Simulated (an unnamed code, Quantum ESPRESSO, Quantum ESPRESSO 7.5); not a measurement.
## Evanescent states of CaTiO3, cubic perovskite type, lattice constant set to 3.908 Å

How good a tunnel barrier is CaTiO3, cubic perovskite type, lattice constant set to 3.908 Å?

Calculated with Quantum ESPRESSO 7.5; plane-wave DFT, LDA, GBRV ultrasoft pseudopotentials (cross-check by the unnamed code with PAW datasets).

## Step 1: Starting point

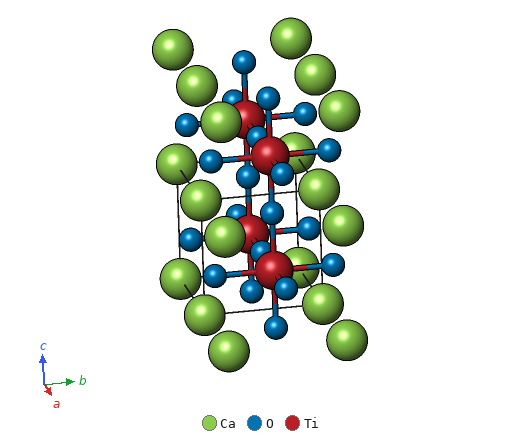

The starting structure, seen from the side, with the c axis up (calcium green, oxygen blue, titanium red). 2×1×2 cells are drawn. Some periodic images of atoms are drawn too.

Structure file:

```cif
data_structure
_symmetry_space_group_name_H-M 'P 1'
_symmetry_Int_Tables_number 1
_cell_length_a 3.9080
_cell_length_b 3.9080
_cell_length_c 3.9080
_cell_angle_alpha 90.000
_cell_angle_beta 90.000
_cell_angle_gamma 90.000
_cell_volume 59.68
loop_
_atom_site_label
_atom_site_type_symbol
_atom_site_fract_x
_atom_site_fract_y
_atom_site_fract_z
_atom_site_occupancy
Ca1 Ca 0.00000 0.00000 0.00000 1
O2 O 0.50000 0.50000 0.00000 1
Ti3 Ti 0.50000 0.50000 0.50000 1
O4 O 0.50000 0.00000 0.50000 1
O5 O 0.00000 0.50000 0.50000 1
```

## Step 2: Ground state

pwcond needs a cell whose third axis lies along the current and stands perpendicular to the other two.

The input, scf.in:

```
&control
  prefix = 'scf'
  outdir = './out'
  pseudo_dir = './pseudo'
  calculation = 'scf'
  tprnfor = .true.
/
&system
  ibrav = 0
  nat = 5
  ntyp = 3
  ecutwfc = 40
  ecutrho = 200
  occupations = 'fixed'
  nbnd = 24
/
&electrons
  conv_thr = 1e-09
  mixing_beta = 0.6
  electron_maxstep = 120
/
ATOMIC_SPECIES
  Ca  40.0780  ca_lda_v1.uspp.F.UPF
  O   15.9990  o_lda_v1.2.uspp.F.UPF
  Ti  47.8670  ti_lda_v1.4.uspp.F.UPF
CELL_PARAMETERS angstrom
  3.90800000000000 0.00000000000000 0.00000000000000
  0.00000000000000 3.90800000000000 0.00000000000000
  0.00000000000000 0.00000000000000 3.90800000000000
ATOMIC_POSITIONS crystal
  Ca  0.000000000000 0.000000000000 0.000000000000
  O   0.500000000000 0.500000000000 0.000000000000
  Ti  0.500000000000 0.500000000000 0.500000000000
  O   0.500000000000 0.000000000000 0.500000000000
  O   0.000000000000 0.500000000000 0.500000000000
K_POINTS automatic
  6 6 6 0 0 0
```

The run is started by

```console
> OMP_NUM_THREADS=1 mpirun -n 2 pw.x -nk 2 -in scf.in > scf.out
```

Log:

```text
Program PWSCF v.7.5 starts
[citation notice left out]

     Parallel version (MPI & OpenMP), running on       2 processor cores
     Number of MPI processes:                 2
     Threads/MPI process:                     1

     MPI processes distributed on     1 nodes
[...]
Current dimensions of program PWSCF are:
     Max number of different atomic species (ntypx) = 10
     Max number of k-points (npk) =  40000
     Max angular momentum in pseudopotentials (lmaxx) =  4
     Message from routine setup:
     using ibrav=0 with symmetry is DISCOURAGED, use correct ibrav instead

     K-points division:     npool     =       2
     Subspace diagonalization in iterative solution of the eigenvalue problem:
     a serial algorithm will be used

     G-vector sticks info
     --------------------
     sticks:   dense  smooth     PW     G-vecs:    dense   smooth      PW
     Sum         869     697    221                19309    13805    2373

     Using Slab Decomposition

     bravais-lattice index     =            0
     lattice parameter (alat)  =       7.3850  a.u.
     unit-cell volume          =     402.7729 (a.u.)^3
     number of atoms/cell      =            5
     number of atomic types    =            3
     number of electrons       =        40.00
     number of Kohn-Sham states=           24
     kinetic-energy cutoff     =      40.0000  Ry
     charge density cutoff     =     200.0000  Ry
     scf convergence threshold =      1.0E-09
     mixing beta               =       0.6000
     number of iterations used =            8  plain     mixing
     Exchange-correlation=  SLA  PZ   NOGX NOGC
                           (   1   1   0   0   0   0   0)

     celldm(1)=   7.385050  celldm(2)=   0.000000  celldm(3)=   0.000000
     celldm(4)=   0.000000  celldm(5)=   0.000000  celldm(6)=   0.000000

     crystal axes: (cart. coord. in units of alat)
               a(1) = (   1.000000   0.000000   0.000000 )
               a(2) = (   0.000000   1.000000   0.000000 )
               a(3) = (   0.000000   0.000000   1.000000 )

     reciprocal axes: (cart. coord. in units 2 pi/alat)
               b(1) = (  1.000000  0.000000  0.000000 )
               b(2) = (  0.000000  1.000000  0.000000 )
               b(3) = (  0.000000  0.000000  1.000000 )

     PseudoPot. # 1 for Ca read from file:
     ./pseudo/ca_lda_v1.uspp.F.UPF
     Pseudo is Ultrasoft + core correction, Zval = 10.0
     Generated by new atomic code, or converted to UPF format
     Using radial grid of  845 points,  6 beta functions with:
                l(1) =   0
                l(2) =   0
                l(3) =   1
                l(4) =   1
                l(5) =   2
                l(6) =   2
     Q(r) pseudized with  8 coefficients,  rinner =    1.500   1.500   1.500
                                                       1.500   1.500

     PseudoPot. # 2 for O  read from file:
     ./pseudo/o_lda_v1.2.uspp.F.UPF
     Pseudo is Ultrasoft + core correction, Zval =  6.0
     Generated by new atomic code, or converted to UPF format
     Using radial grid of  737 points,  5 beta functions with:
                l(1) =   0
                l(2) =   0
                l(3) =   1
                l(4) =   1
                l(5) =   2
     Q(r) pseudized with  8 coefficients,  rinner =    0.900   0.900   0.900
                                                       0.900   0.900

     PseudoPot. # 3 for Ti read from file:
     ./pseudo/ti_lda_v1.4.uspp.F.UPF
     Pseudo is Ultrasoft + core correction, Zval = 12.0
     Generated by new atomic code, or converted to UPF format
     Using radial grid of  851 points,  6 beta functions with:
                l(1) =   0
                l(2) =   0
                l(3) =   1
                l(4) =   1
                l(5) =   2
                l(6) =   2
     Q(r) pseudized with  6 coefficients,  rinner =    1.000   1.000   1.000
                                                       1.000   1.000

     atomic species   valence    mass     pseudopotential
     Ca               10.00    40.07800     Ca( 1.00)
     O                 6.00    15.99900     O ( 1.00)
     Ti               12.00    47.86700     Ti( 1.00)

     48 Sym. Ops., with inversion, found

   Cartesian axes

     site n.     atom                  positions (alat units)
         1        Ca     tau(   1) = (   0.0000000   0.0000000   0.0000000  )
         2        O      tau(   2) = (   0.5000000   0.5000000   0.0000000  )
         3        Ti     tau(   3) = (   0.5000000   0.5000000   0.5000000  )
         4        O      tau(   4) = (   0.5000000   0.0000000   0.5000000  )
         5        O      tau(   5) = (   0.0000000   0.5000000   0.5000000  )

     number of k points=    20
                       cart. coord. in units 2pi/alat
        k(    1) = (   0.0000000   0.0000000   0.0000000), wk =   0.0092593
        k(    2) = (   0.0000000   0.0000000   0.1666667), wk =   0.0555556
        k(    3) = (   0.0000000   0.0000000   0.3333333), wk =   0.0555556
        k(    4) = (   0.0000000   0.0000000  -0.5000000), wk =   0.0277778
        k(    5) = (   0.0000000   0.1666667   0.1666667), wk =   0.1111111
        k(    6) = (   0.0000000   0.1666667   0.3333333), wk =   0.2222222
        k(    7) = (   0.0000000   0.1666667  -0.5000000), wk =   0.1111111
        k(    8) = (   0.0000000   0.3333333   0.3333333), wk =   0.1111111
        k(    9) = (   0.0000000   0.3333333  -0.5000000), wk =   0.1111111
        k(   10) = (   0.0000000  -0.5000000  -0.5000000), wk =   0.0277778
[...]
k(   20) = (  -0.5000000  -0.5000000  -0.5000000), wk =   0.0092593

     Dense  grid:    19309 G-vectors     FFT dimensions: (  36,  36,  36)

     Smooth grid:    13805 G-vectors     FFT dimensions: (  30,  30,  30)

     Estimated max dynamical RAM per process >      53.27 MB

     Estimated total dynamical RAM >     101.82 MB

     Check: negative core charge=   -0.000005

     Initial potential from superposition of free atoms

     starting charge      38.9952, renormalised to      40.0000

     negative rho (up, down):  1.521E-03 0.000E+00
     Starting wfcs are   32 randomized atomic wfcs

     total cpu time spent up to now is        1.1 secs

     per-process dynamical memory:    47.5 Mb

     Self-consistent Calculation

     iteration #  1     ecut=    40.00 Ry     beta= 0.60
     Davidson diagonalization with overlap
     ethr =  1.00E-02,  avg # of iterations =  2.0

     negative rho (up, down):  1.731E-03 0.000E+00

     total cpu time spent up to now is        1.4 secs

     total energy              =    -291.39936138 Ry
     estimated scf accuracy    <       0.76513414 Ry

     iteration #  2     ecut=    40.00 Ry     beta= 0.60
[...]
negative rho (up, down):  1.329E-03 0.000E+00

[...]
total energy              =    -291.06752932 Ry
     estimated scf accuracy    <       3.67262043 Ry

     iteration #  3     ecut=    40.00 Ry     beta= 0.60
[...]
negative rho (up, down):  1.425E-03 0.000E+00

[...]
total energy              =    -291.73682847 Ry
     estimated scf accuracy    <       0.15006306 Ry

     iteration #  4     ecut=    40.00 Ry     beta= 0.60
[...]
negative rho (up, down):  1.487E-03 0.000E+00

[...]
total energy              =    -291.73782431 Ry
     estimated scf accuracy    <       0.03560322 Ry

     iteration #  5     ecut=    40.00 Ry     beta= 0.60
[...]
negative rho (up, down):  1.500E-03 0.000E+00

[...]
total energy              =    -291.74480188 Ry
     estimated scf accuracy    <       0.00021905 Ry

     iteration #  6     ecut=    40.00 Ry     beta= 0.60
[...]
negative rho (up, down):  1.502E-03 0.000E+00

[...]
total energy              =    -291.74489227 Ry
     estimated scf accuracy    <       0.00010951 Ry

     iteration #  7     ecut=    40.00 Ry     beta= 0.60
[...]
negative rho (up, down):  1.504E-03 0.000E+00

[...]
total energy              =    -291.74491721 Ry
     estimated scf accuracy    <       0.00000146 Ry

     iteration #  8     ecut=    40.00 Ry     beta= 0.60
[...]
negative rho (up, down):  1.504E-03 0.000E+00

[...]
total energy              =    -291.74491757 Ry
     estimated scf accuracy    <       0.00000361 Ry

     iteration #  9     ecut=    40.00 Ry     beta= 0.60
[...]
negative rho (up, down):  1.504E-03 0.000E+00

[...]
total energy              =    -291.74491803 Ry
     estimated scf accuracy    <       0.00000005 Ry

     iteration # 10     ecut=    40.00 Ry     beta= 0.60
[...]
negative rho (up, down):  1.504E-03 0.000E+00

[...]
total energy              =    -291.74491806 Ry
     estimated scf accuracy    <       0.00000007 Ry

     iteration # 11     ecut=    40.00 Ry     beta= 0.60
[...]
negative rho (up, down):  1.504E-03 0.000E+00

[...]
total energy              =    -291.74491807 Ry
     estimated scf accuracy    <          1.7E-09 Ry

     iteration # 12     ecut=    40.00 Ry     beta= 0.60
[...]
negative rho (up, down):  1.504E-03 0.000E+00

[...]
End of self-consistent calculation

          k = 0.0000 0.0000 0.0000 (  1743 PWs)   bands (ev):

   -47.3482 -30.3971 -23.9314 -23.9314 -23.9314 -11.5896 -11.5896 -11.5896
    -8.6645  -7.5638  -7.5638   5.4434   5.4434   5.4434   7.3733   7.3733
     7.3733   8.0513   8.0513   8.0513  10.2779  10.2779  10.2779  12.7960

          k = 0.0000 0.0000 0.1667 (  1739 PWs)   bands (ev):

   -47.3479 -30.3957 -23.9485 -23.9306 -23.9306 -11.6471 -11.5870 -11.5870
    -8.5110  -7.5541  -7.4920   5.1408   5.4609   5.4609   7.0141   7.0141
     7.1519   7.2570   7.9244   7.9244  10.3211  10.8624  10.8624  12.8291

          k = 0.0000 0.0000 0.3333 (  1727 PWs)   bands (ev):

   -47.3474 -30.3929 -23.9823 -23.9290 -23.9290 -11.7548 -11.5817 -11.5817
    -8.1999  -7.5344  -7.3416   4.4892   5.5486   5.5486   6.1795   6.3626
     6.3626   6.7660   7.8107   7.8107  10.4116  11.8076  11.8076  12.8460

          k = 0.0000 0.0000-0.5000 (  1750 PWs)   bands (ev):

   -47.3471 -30.3916 -23.9992 -23.9282 -23.9282 -11.8056 -11.5791 -11.5791
    -8.0433  -7.5244  -7.2602   4.1292   5.7047   5.7047   5.7910   5.9709
     5.9709   6.5941   7.7707   7.7707  10.4592  12.2378  12.2378  12.8502

          k = 0.0000 0.1667 0.1667 (  1727 PWs)   bands (ev):

   -47.3476 -30.3943 -23.9479 -23.9476 -23.9298 -11.6546 -11.6219 -11.5842
    -8.3722  -7.5164  -7.4514   4.9677   5.3140   5.4747   6.2971   6.7850
     7.1630   7.2841   7.5823   7.6934  10.8203  10.9555  11.1386  13.1782

          k = 0.0000 0.1667 0.3333 (  1725 PWs)   bands (ev):

   -47.3471 -30.3915 -23.9818 -23.9463 -23.9282 -11.7377 -11.6192 -11.5787
    -8.0994  -7.4844  -7.3081   4.4437   5.0654   5.5509   5.5576   6.2600
     6.5034   7.2347   7.4887   7.4921  10.9412  11.8182  11.8451  13.3058

[...]
highest occupied, lowest unoccupied level (ev):     8.5279   10.2779

!    total energy              =    -291.74491807 Ry
     estimated scf accuracy    <          3.2E-10 Ry

     The total energy is the sum of the following terms:
     one-electron contribution =     -94.40087788 Ry
     hartree contribution      =      66.17173499 Ry
     xc contribution           =     -51.17211220 Ry
     ewald contribution        =    -212.34366298 Ry

     convergence has been achieved in  12 iterations

     negative rho (up, down):  1.504E-03 0.000E+00

     Forces acting on atoms (cartesian axes, Ry/au):

     atom    1 type  1   force =     0.00000000    0.00000000    0.00000000
     atom    2 type  2   force =     0.00000000    0.00000000    0.00000000
     atom    3 type  3   force =     0.00000000    0.00000000    0.00000000
     atom    4 type  2   force =     0.00000000    0.00000000    0.00000000
     atom    5 type  2   force =     0.00000000    0.00000000    0.00000000

     Total force =     0.000000     Total SCF correction =     0.000000

[...]
=------------------------------------------------------------------------------=
   JOB DONE.
=------------------------------------------------------------------------------=
```

It took 6.9 s on 2 MPI ranks of Intel Xeon Platinum 8488C (Sapphire Rapids), shared host; peak memory 0.2 GiB; 13 s of CPU time.

Read from the output:

```
free energy                          : -3969.3918 eV
valence top, on the run's zero       : 8.528 eV
conduction bottom, on the run's zero : 10.28 eV
gap by band count                    : 1.750 eV
```

The program's own clock; routines nest. Time by routine:

```csv
routine,wall time (s),calls
PWSCF,6.2,1
electrons,5.04,1
c_bands,3.67,12
cegterg,3.19,120
h_psi,2.31,558
fftw,1.86,19070
vloc_psi,1.83,558
sum_band,0.94,12
init_run,0.89,1
newd,0.43,13
hinit0,0.42,1
calbec,0.35,718
fft,0.26,80
h_psi:calbec,0.25,558
```

The run needed 12 iterations to bring the estimated error under 1e-09 Ry.

(Part 1 of 3 ends here.)

[Logs are printed without paths, hosts, clocks, repeated set-up lines and the standing remarks that a program may print on its own settings, such as how far it seeks lower states.]

[Hosts, paths, dates, database ids (printed as entryN), source tags and the programs' standing remarks are cut or masked in the printed files.]

[Maps of the electrostatic potential energy from the unnamed code leave out the sawtooth potential of an applied field or a dipole correction, so their vacuum need not be flat; planar profiles and work functions include it.]
